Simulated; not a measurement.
Run report: Ti, single-point calculation

System: Ti (Fm-3m, 1 atom in the cell).
Method: DFT, LDA, plane waves, PAW, no spin polarisation.

Figures and captions count atoms from 1; the log counts them from 0 in places.

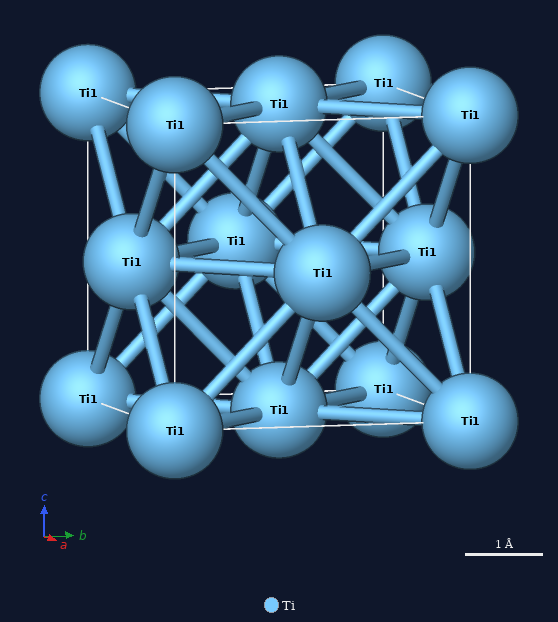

*The input geometry (ball-and-stick view of the cell 4 times as large as that of the calculation, set on its symmetry axes, seen slightly off an axis; atoms are numbered from 1 in the order of the input). An atom can appear more than once, as a periodic image.*

Near neighbours in the periodic cell (some may lie outside the picture): Ti has 12 Ti at 2.83 Å.

Input file:
```yaml
crystal:
  lattice:
    - [0.0, 2.0023431454, 2.0023431454]
    - [2.0023431454, 0.0, 2.0023431454]
    - [2.0023431454, 2.0023431454, 0.0]
  atoms:
    - { symbol: Ti, position: [0.0, 0.0, 0.0] }
kpoints:
  mp_grid: { grid: [18, 18, 18] }
  band_path:
    path:
      - [0.0, 0.0, 0.0]
      - [0.5, 0.0, 0.5]
      - [0.625, 0.25, 0.625]
      - [0.375, 0.375, 0.75]
      - [0.0, 0.0, 0.0]
      - [0.5, 0.5, 0.5]
      - [0.5, 0.25, 0.75]
      - [0.5, 0.0, 0.5]
    npoints: 8
scf:
  occupations: { method: fermi_dirac, width: 0.1 }
hamiltonian:
  xc: lda
  pseudopotentials: { kind: paw }
output:
  forces: true
  stress: true
  eigenvalues: true
  populations: true
  write_density: true
  write_potential: true
  elf: true
  volumetric_format: npy
basis:
  ecutwfc: "350 eV"
```

Command:
```bash
dft run input.yaml --threads 1 --pin off --max-ram 2048MiB --backend cpu --events-out ev --progress --plain --runs-dir out
```

Output:
```
Warning: basis.ecutwfc = 350 eV is below the records' recommended 420 eV, and the density's cutoff is lower with it unless basis.ecutrho_ratio is high enough to keep the records' density cutoff: compare with a run at a higher cutoff
Engine: dft, aarch64-unknown-linux-gnu
Pseudopotentials: kind: paw
Pseudopotential: Ti, paw, valence charge 12, recommended cutoff 420 eV (normal), Ti.paw
Functional definition: SPW92
  exchange = slater_x
  correlation = pw_c
Crystal: 1 atoms, lattice volume = 16.056 Å³
Basis set: ecut = 350 eV, 259 PW (Γ)
Bands: 10, of which v1, the nominal top of the filled ones, is band 6 counted from 1 (5 counted from 0)
Symmetry: 48 space group operations
Space group: Fm-3m (ITA 225), of the structure as read, at distance tolerance 2.5e-5 Å
k-points: 195 of 5832
Non-local potential: Ti, projectors of the file, l = 0: 3, l = 1: 2, l = 2: 3, l = 3: 1
PAW form: soft (Blöchl's): semilocal exchange-correlation on the pseudo side does not see the compensation charge
PAW frozen core: Ti, regenerated for the run's functional, and the local potential with it (the file was generated under x = pbe(κ = 0.804, μ = 0.2195149727645171), c = pbe(β = 0.06672455060314922))
PAW one-centre angular grid: Ti, 590 points (default); XC on 64 Gauss nodes
Initial density: superposition of atomic densities (neutral atoms: chi_scale 0, normalization atom), corrected by the library's trained network
Initial wavefunctions: pseudopotential atomic-orbital guess
Functional: x = slater, c = lda
SCF iter   1: F=—  HF=-2450.261833 eV  |F-HF|=—  |Δ(HF+E_count)|=         —  Δρ=6.16e-3  dr2=2.11e-3  ethr=1.77e-3  ⟨swp⟩=4.3  Hψ=10158  notcnv=0
preconditioner: auto → none  [metal: Δε(μ)=0.005 eV  Ē_g=4.436 eV  σ=0.100 eV  W_gap=0.01  n_scr=0 (ndim 8)  ℏωp=18.5 eV  f_vac=0.000  D(μ)=1.58/eV (n_scr^D=14)]
SCF iter   2: F=—  HF=-2450.261227 eV  |F-HF|=—  |Δ(HF+E_count)|=   6.06e-4  Δρ=2.54e-3  dr2=4.56e-4  ethr=1.75e-5  ⟨swp⟩=2.0  Hψ=4664  notcnv=0
SCF iter   3: F=—  HF=-2450.261240 eV  |F-HF|=—  |Δ(HF+E_count)|=   1.37e-5  Δρ=1.02e-3  dr2=6.62e-5  ethr=3.80e-6  ⟨swp⟩=1.9  Hψ=2244  notcnv=0
SCF iter   4: F=—  HF=-2450.261229 eV  |F-HF|=—  |Δ(HF+E_count)|=   1.16e-5  Δρ=7.42e-5  dr2=2.24e-7  ethr=5.52e-7  ⟨swp⟩=2.9  Hψ=3164  notcnv=0
iter 5 did not close the SCF: its close was put off for the readings that it lacked (scf_convergence_deferred on its scf_iter line)
SCF iter   5: F=-2450.261229 eV  HF=-2450.261229 eV  |F-HF|=5.77e-9  |Δ(HF+E_count)|=   7.14e-8  Δρ=8.00e-6  dr2=8.72e-9  ethr=1.87e-9  ⟨swp⟩=2.8  Hψ=3167  notcnv=0
SCF iter   6: F=-2450.261229 eV  HF=-2450.261229 eV  |F-HF|=6.82e-12  |Δ(HF+E_count)|=   2.86e-9  Δρ=6.26e-7  dr2=1.61e-11  ethr=7.26e-11  ⟨swp⟩=4.1  Hψ=8538  notcnv=0
SCF 1 converged in 6 iterations: F = -2450.261229 eV  dr2 = 1.61e-11
  greatest PAW one-centre occupation: 0.999 electrons in one spin orbital (limit 2), on the Ti atom at site 0 (counted from 0), in its partial waves of l = 0
```

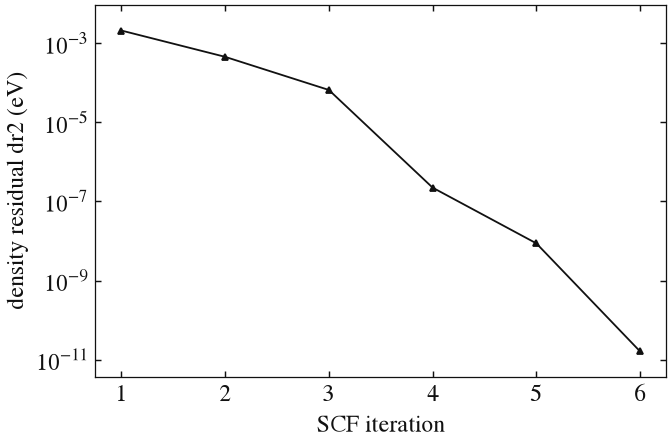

*Convergence of the self-consistent field: density residual dr2 against the SCF iteration.*

The residual falls at every step.

```
NSCF: frozen V_eff on 57 k-points
SCF converged after 6 iterations
Free energy (F): -2450.261229 eV
Harris-Foulkes:  -2450.261229 eV  (|F-HF|=6.82e-12)
Internal energy: -2450.209135 eV  (E = F + TS)
E sigma→0 (E₀):  -2450.235182 eV
Entropy (-TS):   -0.052094 eV (-52.094 meV/atom)
Fermi energy:    14.231850 eV
--- Per-component energies (eV) ---
  E_band       = -141.931764
  E_kinetic    = 274.533358
  E_local      = -773.814092  (includes V_loc(G=0)·N_el)
  E_nonlocal   = 12.532088
  E_hartree    = 319.915962
  E_xc         = -97.176189
  E_vxc        = -122.317480  (∫ρ·V_xc dr)
  E_paw        = -999.550310  (= ΣΔE_a)
  E_vpaw       = -172.698039  (= ΣTr[D̂ρ^β])
  E_aug_tail   = 0.000460  (compensation charges beyond the density's cutoff)
  E_ewald      = -1186.976363
  E_core_change = 0.325950  (= ΣΔE_core)
  E_smearing   = -0.052094  (= −TS)
  E_closure    = 0.000000  (closes the sum)
  Σ components = -2450.261229   (vs F -2450.261229, Δ=0.00e0)
--- Forces (eV/Å), atoms counted from 1 ---
  atom   1  Ti     0.00000000     0.00000000     0.00000000
  max |Σ_I F_I| component: 1.23e-32 eV/Å
--- Stress (GPa, compression-positive) ---
        0.013411       0.000000       0.000000
        0.000000       0.013411       0.000000
       -0.000000       0.000000       0.013411
  P = ⅓ Tr σ = 0.0134 GPa (0.134 kbar)
--- Band table (eV; the first three rows and the last of 195) ---
  k-point 0: bands = ["-41.7526", "-17.8131", "-17.8131", "-17.8131", "8.0595", "15.1206", "15.1206", "15.1206", "16.9169", "16.9169"]
  k-point 1: bands = ["-41.7474", "-17.8411", "-17.8165", "-17.8165", "8.1675", "15.0519", "15.1613", "15.1613", "16.8897", "16.8897"]
  k-point 2: bands = ["-41.7319", "-17.9207", "-17.8260", "-17.8260", "8.4828", "14.8672", "15.2681", "15.2681", "16.8308", "16.8308"]
  k-point 194: bands = ["-41.5171", "-18.4292", "-18.3396", "-18.1362", "12.4697", "13.5078", "14.1761", "16.5627", "18.4786", "22.7882"]
--- Löwdin populations: 1 site ---
  site symbol       q [e]
     0     Ti     11.8865
  spilling = 0.009461 (of n_electrons = 12.000000)
```

File populations.tsv:
```
# site	symbol	l	j	q
# orbitals = lowdin
# n_electrons = 12.000000
# spilling = 0.009461
0	Ti	0_3S	-	1.914575
0	Ti	0_4S	-	0.884659
0	Ti	1_3P	-	5.984044
0	Ti	2_3D	-	3.103194
```

File v_z.tsv:
```
# z_ang	v_es[eV]	v_tot[eV]
# format = dft-planar-average/11
# xc	lda
# density_cutoff_ev	1400
# datasets	Ti=:simpson_from_first_knot:soft:shift=-1856575
# lattice	0.000000000	2.002343145	2.002343145
# lattice	2.002343145	0.000000000	2.002343145
# lattice	2.002343145	2.002343145	0.000000000
# sites	1
# site	22	0.000000000	0.000000000	0.000000000
0.000000	5.768186e-1	-1.304430e1
0.157319	8.955387e-1	-1.261893e1
0.314638	1.840223e0	-1.135408e1
0.471957	3.382405e0	-9.291448e0
0.629276	5.446270e0	-6.557738e0
0.786595	7.851351e0	-3.431213e0
0.943914	1.027908e1	-3.536759e-1
1.101233	1.229529e1	2.142077e0
1.258551	1.347773e1	3.598863e0
1.415870	1.381335e1	4.020545e0
1.573189	1.347773e1	3.598863e0
1.730508	1.229529e1	2.142077e0
1.887827	1.027908e1	-3.536759e-1
2.045146	7.851351e0	-3.431213e0
2.202465	5.446270e0	-6.557738e0
2.359784	3.382405e0	-9.291448e0
2.517103	1.840223e0	-1.135408e1
2.674422	8.955387e-1	-1.261893e1
```

Results in brief:

| quantity | value |
| --- | --- |
| outcome | converged |
| space group (tolerance 0.01 Å) | Fm-3m (225) |
| electrons treated | 12 |
| free energy | −2450.2612 eV |
| Fermi energy | 14.232 eV |
| pressure | 0.01 GPa |
| largest force (length of the vector) | under 0.001 eV/Å |
| hardware | 1 thread of Arm Neoverse V1, 112 GiB of memory available, shared host |
| wall time | 3.1 s |
| peak memory | 0.28 GiB |

Remarks:

Settings chosen away from the usual ones: basis.ecutwfc = "350 eV". These settings are looser than, or depart from, a standard set-up, so the numbers are not reference values for this system. Warnings of the run: the cutoff is below the recommended one.
